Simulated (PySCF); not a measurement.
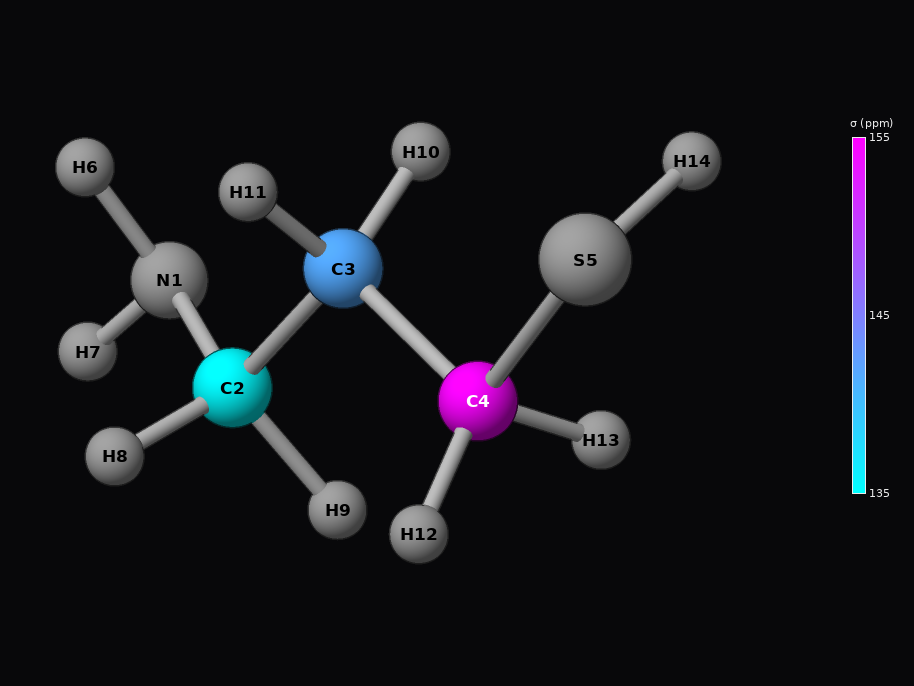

Atoms are coloured by their isotropic NMR shieldings (C only, the others grey). Geometry: a distorted geometry made from a computed GFN2-xTB structure, not a minimum. Level of theory: GIAO PBE0/pcSseg-1 NMR shielding, non-relativistic, gas phase (PySCF 2.14.0).

List the isotropic NMR shieldings of the C atoms.

| atom | σ (ppm) |
| --- | --- |
| C2 | 135.3 |
| C3 | 141.7 |
| C4 | 154.6 |

The PBE0/pcSseg-1 NMR shielding run behind this (14 atoms in its input) took 13 s of wall time on one thread (processor not recorded).
